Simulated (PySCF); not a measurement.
```xyz
17

C    -2.8539   -0.6519    0.0757
C    -2.1180    0.6570   -0.1684
O    -0.7735    0.5819    0.1987
Si    0.4530   -0.1481   -0.5754
Si    2.1860    0.4120    0.8015
N     3.5586   -0.3020    0.0339
H    -3.9084   -0.5345   -0.1582
H    -2.4342   -1.4353   -0.5496
H    -2.7493   -0.9451    1.1174
H    -2.5646    1.4569    0.4330
H    -2.1964    0.9353   -1.2265
H     0.1861   -1.5871   -0.7662
H     0.5029    0.3458   -1.9701
H     2.3494    1.8612    1.0597
H     2.2071   -0.2067    2.1343
H     4.4482   -0.2615    0.5039
H     3.6999   -0.1659   -0.9535
```

Geometry: GFN2-xTB.

Method: CAM-B3LYP/def2-SVPD, SCF density, gas phase in PySCF 2.14.0.

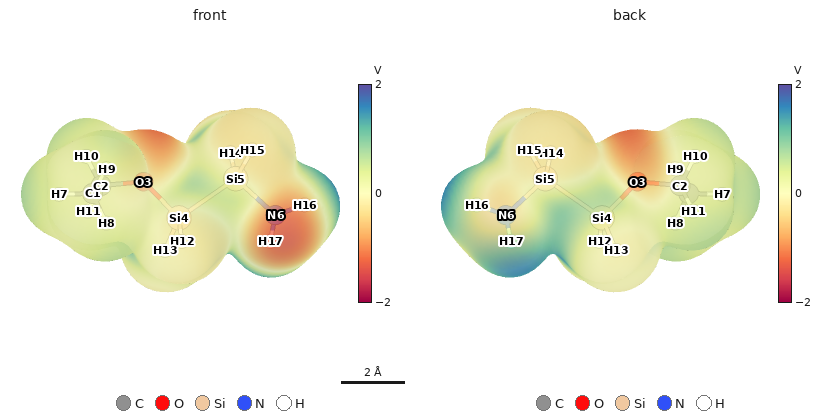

C2H11NOSi2 (SMILES CCO[SiH2][SiH2]N). The molecular electrostatic potential painted on the density surface at 0.002 e/bohr³, seen from the front and from behind; the colour scale runs from red (negative) to blue (positive).

Describe the electrostatic potential map.

Answer. The most negative region (about −1.3 V) lies over N6, the most positive (about +1.5 V) over Si4, H16 and H17. N6 is a likely acceptor of a hydrogen bond.

What dipole moment does the calculation give?

Answer. Its dipole moment is 0.92 D.

The TDDFT CAM-B3LYP/def2-SVPD run behind this (17 atoms in its input) took 62 s of wall time on one thread of Arm Neoverse V1, with a peak memory of 1 GiB. The host was shared, so the time is rough.
